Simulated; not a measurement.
# Run report: SiH4ClF, molecular dynamics (part 1 of 5)

- system: SiH4ClF
- method: RKS PBE-D4/def2-SVP

It belongs to a series of runs on one base structure; here: dynamics from the highest image of the converged band. Figures and captions count atoms from 1; the log counts them from 0 in places.

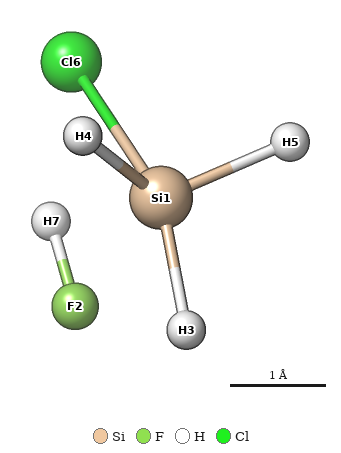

*The starting structure (ball-and-stick view, seen at a tilt; atoms are numbered from 1 in the order of the input).*

Bond lengths as drawn: Cl–Si 2.38 Å, F–H 1.04 Å and H–Si 1.50 to 1.51 Å.

## Input
```yaml
crystal:
  periodic: [false, false, false]
  atoms:
    - { symbol: Si, position_ang: [-0.233058, -5.1e-05, -0.112448] }
    - { symbol: F, position_ang: [0.010747, 0.000486, 1.931997] }
    - { symbol: H, position_ang: [1.269429, -0.000336, 0.00549] }
    - { symbol: H, position_ang: [-0.561056, 1.271873, -0.832294] }
    - { symbol: H, position_ang: [-0.561168, -1.271479, -0.833155] }
    - { symbol: Cl, position_ang: [-2.367641, -0.000644, 0.934397] }
    - { symbol: H, position_ang: [-1.028452, 0.000152, 2.002614] }
basis:
  gaussian: { orbitals: def2-SVP }
hamiltonian:
  xc: pbe
  dispersion: d4
md:
  timestep: 0.5
  n_steps: 200
  ensemble: nve
  temperature: 100.0
  initial_velocities: maxwell_boltzmann
  seed: 8972
```

Launched with:
```bash
dft run input.yaml --threads 2 --pin off --max-ram 3072MiB --backend cpu --events-out ev --progress --plain --runs-dir out
```

## Output
```
Engine: dft, aarch64-unknown-linux-gnu
Functional definition: PBE
  parameter kappa = 0.804
  parameter beta = 0.06672455060314922
  exchange = pbe_x(kappa = kappa, mu = beta*pi^2/3)
  correlation = pbe_c(beta = beta)
771 factors; their error is unknown
mean field evaluation 1: about -23160.3532 eV, gradient 2.6e1 eV
mean field evaluation 2: about -23158.6177 eV, gradient 4.5e1 eV
mean field evaluation 4: about -23161.6655 eV, gradient 2.2e0 eV
mean field evaluation 8: about -23161.6250 eV, gradient 3.3e-2 eV
mean field -23161.62504110 eV, -851.1740207471 hartree, gradient 5.1e-5 eV, S^2 0.000000; 0 other end points of the search recorded, 0 dependent functions left out
the calculation of the forces begins
reference -23161.62506955 eV, -851.1740217925 hartree; 22, 22 occupied and 48, 48 virtual orbitals, 771 factors
md step     0: t =     0.00 fs  T =   100.0 K  F+E_penalty+E_count = -23161.74163263 eV  E_kin = 0.064630 eV  conserved = -23161.67700264 eV  (23 SCF iters)
these checks for a lower state are left out or cut short: starts, cluster_reference, orbital_swaps, neighbouring_geometries, increment
771 factors; their error is unknown
mean field evaluation 16: about -23161.6789 eV, gradient 2.7e-4 eV
mean field -23161.62446928 eV, -851.1739997332 hartree, gradient 9.1e-6 eV, S^2 0.000000; 0 other end points of the search recorded, 0 dependent functions left out
the calculation of the forces begins
reference -23161.62449774 eV, -851.1740007789 hartree; 22, 22 occupied and 48, 48 virtual orbitals, 771 factors
md step     1: t =     0.50 fs  T =    99.2 K  F+E_penalty+E_count = -23161.74108306 eV  E_kin = 0.064083 eV  conserved = -23161.67700043 eV  (28 SCF iters)
[... from here on the SCF iterations and repeated set-up lines of each step are left out, up to the last step ...]
md step     2: t =     1.00 fs  T =    96.7 K  F+E_penalty+E_count = -23161.73946609 eV  E_kin = 0.062474 eV  conserved = -23161.67699177 eV  (28 SCF iters)
md step     3: t =     1.50 fs  T =    92.7 K  F+E_penalty+E_count = -23161.73692248 eV  E_kin = 0.059944 eV  conserved = -23161.67697828 eV  (28 SCF iters)
md step     4: t =     2.00 fs  T =    87.7 K  F+E_penalty+E_count = -23161.73366832 eV  E_kin = 0.056706 eV  conserved = -23161.67696186 eV  (21 SCF iters)
md step     5: t =     2.50 fs  T =    82.0 K  F+E_penalty+E_count = -23161.72996551 eV  E_kin = 0.053021 eV  conserved = -23161.67694483 eV  (21 SCF iters)
md step     6: t =     3.00 fs  T =    76.1 K  F+E_penalty+E_count = -23161.72608477 eV  E_kin = 0.049155 eV  conserved = -23161.67692961 eV  (21 SCF iters)
md step     7: t =     3.50 fs  T =    70.2 K  F+E_penalty+E_count = -23161.72226860 eV  E_kin = 0.045350 eV  conserved = -23161.67691869 eV  (21 SCF iters)
md step     8: t =     4.00 fs  T =    64.7 K  F+E_penalty+E_count = -23161.71869833 eV  E_kin = 0.041786 eV  conserved = -23161.67691218 eV  (21 SCF iters)
md step     9: t =     4.50 fs  T =    59.7 K  F+E_penalty+E_count = -23161.71547902 eV  E_kin = 0.038568 eV  conserved = -23161.67691075 eV  (21 SCF iters)
md step    10: t =     5.00 fs  T =    55.3 K  F+E_penalty+E_count = -23161.71263528 eV  E_kin = 0.035722 eV  conserved = -23161.67691349 eV  (21 SCF iters)
md step    11: t =     5.50 fs  T =    51.4 K  F+E_penalty+E_count = -23161.71012509 eV  E_kin = 0.033207 eV  conserved = -23161.67691823 eV  (21 SCF iters)
md step    12: t =     6.00 fs  T =    47.9 K  F+E_penalty+E_count = -23161.70786820 eV  E_kin = 0.030944 eV  conserved = -23161.67692391 eV  (21 SCF iters)
md step    13: t =     6.50 fs  T =    44.6 K  F+E_penalty+E_count = -23161.70577569 eV  E_kin = 0.028848 eV  conserved = -23161.67692800 eV  (28 SCF iters)
md step    14: t =     7.00 fs  T =    41.6 K  F+E_penalty+E_count = -23161.70378399 eV  E_kin = 0.026855 eV  conserved = -23161.67692891 eV  (28 SCF iters)
md step    15: t =     7.50 fs  T =    38.6 K  F+E_penalty+E_count = -23161.70187913 eV  E_kin = 0.024953 eV  conserved = -23161.67692586 eV  (28 SCF iters)
md step    16: t =     8.00 fs  T =    35.9 K  F+E_penalty+E_count = -23161.70010948 eV  E_kin = 0.023191 eV  conserved = -23161.67691894 eV  (20 SCF iters)
md step    17: t =     8.50 fs  T =    33.5 K  F+E_penalty+E_count = -23161.69858432 eV  E_kin = 0.021675 eV  conserved = -23161.67690913 eV  (21 SCF iters)
md step    18: t =     9.00 fs  T =    31.8 K  F+E_penalty+E_count = -23161.69745918 eV  E_kin = 0.020561 eV  conserved = -23161.67689862 eV  (21 SCF iters)
md step    19: t =     9.50 fs  T =    31.0 K  F+E_penalty+E_count = -23161.69690710 eV  E_kin = 0.020019 eV  conserved = -23161.67688783 eV  (24 SCF iters)
md step    20: t =    10.00 fs  T =    31.3 K  F+E_penalty+E_count = -23161.69709202 eV  E_kin = 0.020212 eV  conserved = -23161.67688035 eV  (21 SCF iters)
md step    21: t =    10.50 fs  T =    32.9 K  F+E_penalty+E_count = -23161.69813149 eV  E_kin = 0.021254 eV  conserved = -23161.67687732 eV  (21 SCF iters)
md step    22: t =    11.00 fs  T =    35.9 K  F+E_penalty+E_count = -23161.70007301 eV  E_kin = 0.023193 eV  conserved = -23161.67687972 eV  (21 SCF iters)
md step    23: t =    11.50 fs  T =    40.2 K  F+E_penalty+E_count = -23161.70287794 eV  E_kin = 0.025990 eV  conserved = -23161.67688772 eV  (21 SCF iters)
md step    24: t =    12.00 fs  T =    45.7 K  F+E_penalty+E_count = -23161.70641905 eV  E_kin = 0.029518 eV  conserved = -23161.67690059 eV  (21 SCF iters)
md step    25: t =    12.50 fs  T =    51.9 K  F+E_penalty+E_count = -23161.71049160 eV  E_kin = 0.033575 eV  conserved = -23161.67691693 eV  (21 SCF iters)
md step    26: t =    13.00 fs  T =    58.6 K  F+E_penalty+E_count = -23161.71483581 eV  E_kin = 0.037901 eV  conserved = -23161.67693484 eV  (21 SCF iters)
md step    27: t =    13.50 fs  T =    65.3 K  F+E_penalty+E_count = -23161.71916698 eV  E_kin = 0.042215 eV  conserved = -23161.67695223 eV  (21 SCF iters)
md step    28: t =    14.00 fs  T =    71.5 K  F+E_penalty+E_count = -23161.72320817 eV  E_kin = 0.046242 eV  conserved = -23161.67696656 eV  (21 SCF iters)
md step    29: t =    14.50 fs  T =    77.0 K  F+E_penalty+E_count = -23161.72672398 eV  E_kin = 0.049747 eV  conserved = -23161.67697732 eV  (21 SCF iters)
md step    30: t =    15.00 fs  T =    81.3 K  F+E_penalty+E_count = -23161.72954288 eV  E_kin = 0.052560 eV  conserved = -23161.67698293 eV  (21 SCF iters)
md step    31: t =    15.50 fs  T =    84.5 K  F+E_penalty+E_count = -23161.73157548 eV  E_kin = 0.054592 eV  conserved = -23161.67698314 eV  (21 SCF iters)
md step    32: t =    16.00 fs  T =    86.4 K  F+E_penalty+E_count = -23161.73281823 eV  E_kin = 0.055840 eV  conserved = -23161.67697841 eV  (21 SCF iters)
md step    33: t =    16.50 fs  T =    87.2 K  F+E_penalty+E_count = -23161.73334583 eV  E_kin = 0.056375 eV  conserved = -23161.67697050 eV  (21 SCF iters)
md step    34: t =    17.00 fs  T =    87.2 K  F+E_penalty+E_count = -23161.73328939 eV  E_kin = 0.056329 eV  conserved = -23161.67696019 eV  (21 SCF iters)
md step    35: t =    17.50 fs  T =    86.4 K  F+E_penalty+E_count = -23161.73281193 eV  E_kin = 0.055862 eV  conserved = -23161.67695042 eV  (21 SCF iters)
md step    36: t =    18.00 fs  T =    85.3 K  F+E_penalty+E_count = -23161.73207316 eV  E_kin = 0.055131 eV  conserved = -23161.67694212 eV  (21 SCF iters)
md step    37: t =    18.50 fs  T =    84.0 K  F+E_penalty+E_count = -23161.73120418 eV  E_kin = 0.054267 eV  conserved = -23161.67693701 eV  (22 SCF iters)
md step    38: t =    19.00 fs  T =    82.5 K  F+E_penalty+E_count = -23161.73028578 eV  E_kin = 0.053350 eV  conserved = -23161.67693554 eV  (22 SCF iters)
md step    39: t =    19.50 fs  T =    81.1 K  F+E_penalty+E_count = -23161.72934198 eV  E_kin = 0.052405 eV  conserved = -23161.67693725 eV  (28 SCF iters)
md step    40: t =    20.00 fs  T =    79.5 K  F+E_penalty+E_count = -23161.72834735 eV  E_kin = 0.051406 eV  conserved = -23161.67694087 eV  (28 SCF iters)
md step    41: t =    20.50 fs  T =    77.8 K  F+E_penalty+E_count = -23161.72724629 eV  E_kin = 0.050302 eV  conserved = -23161.67694414 eV  (25 SCF iters)
md step    42: t =    21.00 fs  T =    75.9 K  F+E_penalty+E_count = -23161.72598208 eV  E_kin = 0.049036 eV  conserved = -23161.67694630 eV  (28 SCF iters)
md step    43: t =    21.50 fs  T =    73.6 K  F+E_penalty+E_count = -23161.72452138 eV  E_kin = 0.047576 eV  conserved = -23161.67694550 eV  (28 SCF iters)
md step    44: t =    22.00 fs  T =    71.1 K  F+E_penalty+E_count = -23161.72287750 eV  E_kin = 0.045936 eV  conserved = -23161.67694105 eV  (28 SCF iters)
md step    45: t =    22.50 fs  T =    68.4 K  F+E_penalty+E_count = -23161.72112018 eV  E_kin = 0.044187 eV  conserved = -23161.67693322 eV  (28 SCF iters)
md step    46: t =    23.00 fs  T =    65.7 K  F+E_penalty+E_count = -23161.71937255 eV  E_kin = 0.042450 eV  conserved = -23161.67692290 eV  (28 SCF iters)
md step    47: t =    23.50 fs  T =    63.3 K  F+E_penalty+E_count = -23161.71779743 eV  E_kin = 0.040885 eV  conserved = -23161.67691196 eV  (22 SCF iters)
md step    48: t =    24.00 fs  T =    61.4 K  F+E_penalty+E_count = -23161.71657324 eV  E_kin = 0.039673 eV  conserved = -23161.67690041 eV  (22 SCF iters)
md step    49: t =    24.50 fs  T =    60.3 K  F+E_penalty+E_count = -23161.71587571 eV  E_kin = 0.038985 eV  conserved = -23161.67689103 eV  (21 SCF iters)
md step    50: t =    25.00 fs  T =    60.3 K  F+E_penalty+E_count = -23161.71585256 eV  E_kin = 0.038968 eV  conserved = -23161.67688420 eV  (21 SCF iters)
md step    51: t =    25.50 fs  T =    61.5 K  F+E_penalty+E_count = -23161.71661201 eV  E_kin = 0.039732 eV  conserved = -23161.67688035 eV  (21 SCF iters)
md step    52: t =    26.00 fs  T =    64.0 K  F+E_penalty+E_count = -23161.71821509 eV  E_kin = 0.041336 eV  conserved = -23161.67687955 eV  (21 SCF iters)
md step    53: t =    26.50 fs  T =    67.8 K  F+E_penalty+E_count = -23161.72067410 eV  E_kin = 0.043792 eV  conserved = -23161.67688165 eV  (21 SCF iters)
md step    54: t =    27.00 fs  T =    72.8 K  F+E_penalty+E_count = -23161.72395497 eV  E_kin = 0.047069 eV  conserved = -23161.67688638 eV  (21 SCF iters)
md step    55: t =    27.50 fs  T =    79.0 K  F+E_penalty+E_count = -23161.72798160 eV  E_kin = 0.051088 eV  conserved = -23161.67689340 eV  (21 SCF iters)
md step    56: t =    28.00 fs  T =    86.2 K  F+E_penalty+E_count = -23161.73264158 eV  E_kin = 0.055739 eV  conserved = -23161.67690229 eV  (21 SCF iters)
md step    57: t =    28.50 fs  T =    94.2 K  F+E_penalty+E_count = -23161.73779323 eV  E_kin = 0.060881 eV  conserved = -23161.67691251 eV  (21 SCF iters)
md step    58: t =    29.00 fs  T =   102.7 K  F+E_penalty+E_count = -23161.74327462 eV  E_kin = 0.066351 eV  conserved = -23161.67692335 eV  (22 SCF iters)
md step    59: t =    29.50 fs  T =   111.4 K  F+E_penalty+E_count = -23161.74891407 eV  E_kin = 0.071981 eV  conserved = -23161.67693352 eV  (28 SCF iters)
md step    60: t =    30.00 fs  T =   120.1 K  F+E_penalty+E_count = -23161.75454516 eV  E_kin = 0.077602 eV  conserved = -23161.67694316 eV  (28 SCF iters)
md step    61: t =    30.50 fs  T =   128.5 K  F+E_penalty+E_count = -23161.76001726 eV  E_kin = 0.083066 eV  conserved = -23161.67695096 eV  (28 SCF iters)
md step    62: t =    31.00 fs  T =   136.6 K  F+E_penalty+E_count = -23161.76521012 eV  E_kin = 0.088254 eV  conserved = -23161.67695632 eV  (25 SCF iters)
md step    63: t =    31.50 fs  T =   144.0 K  F+E_penalty+E_count = -23161.77004323 eV  E_kin = 0.093084 eV  conserved = -23161.67695886 eV  (28 SCF iters)
md step    64: t =    32.00 fs  T =   150.9 K  F+E_penalty+E_count = -23161.77448160 eV  E_kin = 0.097523 eV  conserved = -23161.67695862 eV  (28 SCF iters)
md step    65: t =    32.50 fs  T =   157.2 K  F+E_penalty+E_count = -23161.77853710 eV  E_kin = 0.101580 eV  conserved = -23161.67695675 eV  (28 SCF iters)
md step    66: t =    33.00 fs  T =   162.9 K  F+E_penalty+E_count = -23161.78226009 eV  E_kin = 0.105308 eV  conserved = -23161.67695190 eV  (28 SCF iters)
md step    67: t =    33.50 fs  T =   168.3 K  F+E_penalty+E_count = -23161.78573516 eV  E_kin = 0.108789 eV  conserved = -23161.67694601 eV  (28 SCF iters)
md step    68: t =    34.00 fs  T =   173.5 K  F+E_penalty+E_count = -23161.78906180 eV  E_kin = 0.112122 eV  conserved = -23161.67694029 eV  (27 SCF iters)
md step    69: t =    34.50 fs  T =   178.6 K  F+E_penalty+E_count = -23161.79233581 eV  E_kin = 0.115400 eV  conserved = -23161.67693625 eV  (27 SCF iters)
md step    70: t =    35.00 fs  T =   183.6 K  F+E_penalty+E_count = -23161.79562644 eV  E_kin = 0.118692 eV  conserved = -23161.67693480 eV  (28 SCF iters)
md step    71: t =    35.50 fs  T =   188.8 K  F+E_penalty+E_count = -23161.79895717 eV  E_kin = 0.122020 eV  conserved = -23161.67693712 eV  (28 SCF iters)
md step    72: t =    36.00 fs  T =   193.9 K  F+E_penalty+E_count = -23161.80229199 eV  E_kin = 0.125349 eV  conserved = -23161.67694296 eV  (28 SCF iters)
md step    73: t =    36.50 fs  T =   199.0 K  F+E_penalty+E_count = -23161.80553851 eV  E_kin = 0.128587 eV  conserved = -23161.67695103 eV  (28 SCF iters)
md step    74: t =    37.00 fs  T =   203.6 K  F+E_penalty+E_count = -23161.80856886 eV  E_kin = 0.131610 eV  conserved = -23161.67695895 eV  (28 SCF iters)
md step    75: t =    37.50 fs  T =   207.8 K  F+E_penalty+E_count = -23161.81125688 eV  E_kin = 0.134293 eV  conserved = -23161.67696351 eV  (28 SCF iters)
md step    76: t =    38.00 fs  T =   211.3 K  F+E_penalty+E_count = -23161.81352473 eV  E_kin = 0.136562 eV  conserved = -23161.67696288 eV  (28 SCF iters)
md step    77: t =    38.50 fs  T =   214.2 K  F+E_penalty+E_count = -23161.81538071 eV  E_kin = 0.138425 eV  conserved = -23161.67695531 eV  (28 SCF iters)
md step    78: t =    39.00 fs  T =   216.6 K  F+E_penalty+E_count = -23161.81694302 eV  E_kin = 0.140002 eV  conserved = -23161.67694148 eV  (28 SCF iters)
md step    79: t =    39.50 fs  T =   219.0 K  F+E_penalty+E_count = -23161.81843436 eV  E_kin = 0.141512 eV  conserved = -23161.67692234 eV  (28 SCF iters)
md step    80: t =    40.00 fs  T =   221.7 K  F+E_penalty+E_count = -23161.82015516 eV  E_kin = 0.143254 eV  conserved = -23161.67690083 eV  (25 SCF iters)
md step    81: t =    40.50 fs  T =   225.2 K  F+E_penalty+E_count = -23161.82243593 eV  E_kin = 0.145554 eV  conserved = -23161.67688158 eV  (28 SCF iters)
md step    82: t =    41.00 fs  T =   230.1 K  F+E_penalty+E_count = -23161.82557847 eV  E_kin = 0.148711 eV  conserved = -23161.67686731 eV  (27 SCF iters)
md step    83: t =    41.50 fs  T =   236.6 K  F+E_penalty+E_count = -23161.82980625 eV  E_kin = 0.152946 eV  conserved = -23161.67686039 eV  (28 SCF iters)
md step    84: t =    42.00 fs  T =   245.0 K  F+E_penalty+E_count = -23161.83522736 eV  E_kin = 0.158366 eV  conserved = -23161.67686158 eV  (28 SCF iters)
md step    85: t =    42.50 fs  T =   255.2 K  F+E_penalty+E_count = -23161.84182222 eV  E_kin = 0.164952 eV  conserved = -23161.67687000 eV  (28 SCF iters)
md step    86: t =    43.00 fs  T =   267.0 K  F+E_penalty+E_count = -23161.84945850 eV  E_kin = 0.172575 eV  conserved = -23161.67688314 eV  (28 SCF iters)
md step    87: t =    43.50 fs  T =   280.1 K  F+E_penalty+E_count = -23161.85793125 eV  E_kin = 0.181034 eV  conserved = -23161.67689743 eV  (28 SCF iters)
md step    88: t =    44.00 fs  T =   294.2 K  F+E_penalty+E_count = -23161.86701829 eV  E_kin = 0.190110 eV  conserved = -23161.67690870 eV  (28 SCF iters)
md step    89: t =    44.50 fs  T =   308.9 K  F+E_penalty+E_count = -23161.87653893 eV  E_kin = 0.199623 eV  conserved = -23161.67691543 eV  (28 SCF iters)
md step    90: t =    45.00 fs  T =   324.1 K  F+E_penalty+E_count = -23161.88638983 eV  E_kin = 0.209473 eV  conserved = -23161.67691648 eV  (28 SCF iters)
md step    91: t =    45.50 fs  T =   339.8 K  F+E_penalty+E_count = -23161.89655501 eV  E_kin = 0.219641 eV  conserved = -23161.67691363 eV  (28 SCF iters)
md step    92: t =    46.00 fs  T =   356.1 K  F+E_penalty+E_count = -23161.90707904 eV  E_kin = 0.230169 eV  conserved = -23161.67691043 eV  (28 SCF iters)
md step    93: t =    46.50 fs  T =   373.1 K  F+E_penalty+E_count = -23161.91801694 eV  E_kin = 0.241108 eV  conserved = -23161.67690905 eV  (28 SCF iters)
md step    94: t =    47.00 fs  T =   390.7 K  F+E_penalty+E_count = -23161.92938950 eV  E_kin = 0.252478 eV  conserved = -23161.67691133 eV  (28 SCF iters)
md step    95: t =    47.50 fs  T =   408.9 K  F+E_penalty+E_count = -23161.94115857 eV  E_kin = 0.264242 eV  conserved = -23161.67691696 eV  (28 SCF iters)
md step    96: t =    48.00 fs  T =   427.5 K  F+E_penalty+E_count = -23161.95323665 eV  E_kin = 0.276313 eV  conserved = -23161.67692352 eV  (27 SCF iters)
md step    97: t =    48.50 fs  T =   446.5 K  F+E_penalty+E_count = -23161.96552282 eV  E_kin = 0.288594 eV  conserved = -23161.67692852 eV  (28 SCF iters)
md step    98: t =    49.00 fs  T =   465.7 K  F+E_penalty+E_count = -23161.97794191 eV  E_kin = 0.301011 eV  conserved = -23161.67693043 eV  (24 SCF iters, 3 dispersion substeps)
md step    99: t =    49.50 fs  T =   485.1 K  F+E_penalty+E_count = -23161.99046765 eV  E_kin = 0.313538 eV  conserved = -23161.67692968 eV  (28 SCF iters, 3 dispersion substeps)
md step   100: t =    50.00 fs  T =   504.7 K  F+E_penalty+E_count = -23162.00311798 eV  E_kin = 0.326190 eV  conserved = -23161.67692794 eV  (28 SCF iters, 3 dispersion substeps)
md step   101: t =    50.50 fs  T =   524.5 K  F+E_penalty+E_count = -23162.01592735 eV  E_kin = 0.339000 eV  conserved = -23161.67692772 eV  (28 SCF iters, 3 dispersion substeps)
md step   102: t =    51.00 fs  T =   544.6 K  F+E_penalty+E_count = -23162.02890817 eV  E_kin = 0.351977 eV  conserved = -23161.67693104 eV  (28 SCF iters, 3 dispersion substeps)
md step   103: t =    51.50 fs  T =   564.9 K  F+E_penalty+E_count = -23162.04201873 eV  E_kin = 0.365080 eV  conserved = -23161.67693860 eV  (28 SCF iters, 3 dispersion substeps)
md step   104: t =    52.00 fs  T =   585.2 K  F+E_penalty+E_count = -23162.05515173 eV  E_kin = 0.378202 eV  conserved = -23161.67694935 eV  (27 SCF iters, 3 dispersion substeps)
md step   105: t =    52.50 fs  T =   605.3 K  F+E_penalty+E_count = -23162.06815117 eV  E_kin = 0.391191 eV  conserved = -23161.67696044 eV  (27 SCF iters, 3 dispersion substeps)
md step   106: t =    53.00 fs  T =   624.9 K  F+E_penalty+E_count = -23162.08085739 eV  E_kin = 0.403889 eV  conserved = -23161.67696792 eV  (27 SCF iters, 3 dispersion substeps)
md step   107: t =    53.50 fs  T =   644.0 K  F+E_penalty+E_count = -23162.09317032 eV  E_kin = 0.416202 eV  conserved = -23161.67696829 eV  (26 SCF iters, 3 dispersion substeps)
md step   108: t =    54.00 fs  T =   662.5 K  F+E_penalty+E_count = -23162.10510807 eV  E_kin = 0.428150 eV  conserved = -23161.67695781 eV  (27 SCF iters, 3 dispersion substeps)
md step   109: t =    54.50 fs  T =   680.7 K  F+E_penalty+E_count = -23162.11684522 eV  E_kin = 0.439906 eV  conserved = -23161.67693892 eV  (27 SCF iters, 3 dispersion substeps)
md step   110: t =    55.00 fs  T =   699.0 K  F+E_penalty+E_count = -23162.12869140 eV  E_kin = 0.451776 eV  conserved = -23161.67691560 eV  (27 SCF iters, 3 dispersion substeps)
md step   111: t =    55.50 fs  T =   718.1 K  F+E_penalty+E_count = -23162.14102222 eV  E_kin = 0.464127 eV  conserved = -23161.67689472 eV  (27 SCF iters, 3 dispersion substeps)
md step   112: t =    56.00 fs  T =   738.5 K  F+E_penalty+E_count = -23162.15417219 eV  E_kin = 0.477290 eV  conserved = -23161.67688267 eV  (27 SCF iters, 3 dispersion substeps)
md step   113: t =    56.50 fs  T =   760.4 K  F+E_penalty+E_count = -23162.16833569 eV  E_kin = 0.491453 eV  conserved = -23161.67688253 eV  (28 SCF iters, 3 dispersion substeps)
```

Run time: the PBE-D4/def2-SVP dynamics run behind this (7 atoms in its input) took 2.7 min on 2 threads of Arm Neoverse V1, with a peak memory of 0.12 GiB. The host was shared with other jobs. The program was a development build.
